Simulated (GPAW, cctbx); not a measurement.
# Spherical atoms fitted to a bonded crystal: TiCo

TiCo (space group Pm3̄m, No. 221); a = 2.978 Å. X-ray intensities were simulated from a PBE density from GPAW (a 450 eV cutoff and 8 × 8 × 8 k-points), with known thermal motion and noise (60,000 counts for the strongest reflection, and 1 % on top), and then refined in cctbx with spherical atoms, as is usual. The goodness of fit tells how far the misfit exceeds the noise, for three ranges of the data; d is the spacing of the reflecting planes.

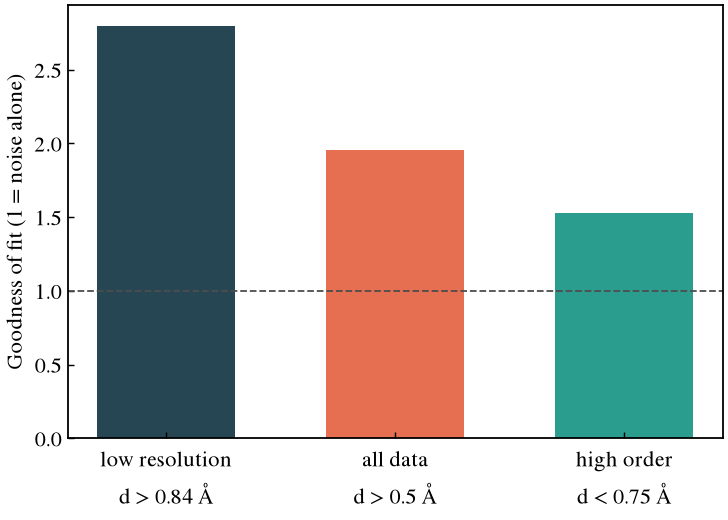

With the low-resolution data alone the goodness of fit is 2.8, with the high-order data 1.5. The misfit shrinks towards high angles but doesn't vanish. In all three fits the displacement parameters stay within 5 % or three standard uncertainties of the true ones.

| data | unique reflections | goodness of fit | R1 (%) |
| --- | --- | --- | --- |
| low resolution | 12 | 2.80 | 0.49 |
| all data | 39 | 1.95 | 0.49 |
| high order | 25 | 1.53 | 0.51 |

The structure is taken as given: this run doesn't tell whether it is the form that the compound takes at room conditions.

Wall times of the underlying runs (TiCo), on shared hosts:

| program | run | level | atoms | k-mesh | cutoff | hardware | runs | wall time |
| --- | --- | --- | --- | --- | --- | --- | --- | --- |
| GPAW | SCF and density | PBE, spin-polarised | 2 | 8×8×8 | 450 eV | 4 MPI ranks of Arm Neoverse N1 | 1 | 16 s |
| cctbx | simulated reflections | – | – | – | – | 1 thread of Arm Neoverse N1 | 1 | 0.41 s |
| cctbx | refinement | – | – | – | – | 1 thread of Arm Neoverse N1 | 3 | 0.54 to 0.56 s each |

Each time is that of one step. Some steps read the files of earlier runs, which need not all be listed here.
